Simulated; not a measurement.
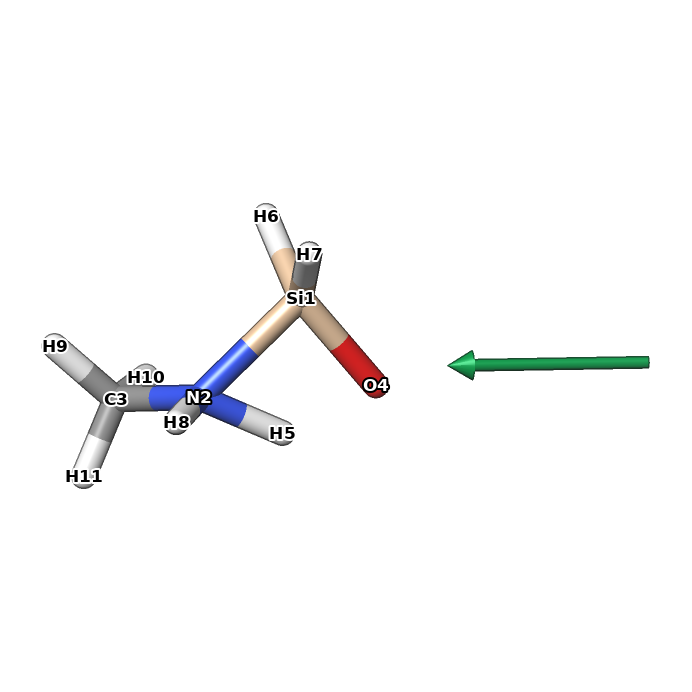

The arrow beside the molecule shows the direction of the dipole moment, from the negative to the positive end (its length means nothing). The geometry was computed by a saddle-point search with PBE0-D4/def2-TZVP. Properties computed with RKS PBE0-D4/def2-TZVP.

Estimate the dipole moment.

4.79 D; it points from the side of O4 to the side of H9 (the outermost atoms at the two ends).

The run behind this (11 atoms in its input) took 80 s of wall time on 4 threads (processor not recorded). The program was a development build.
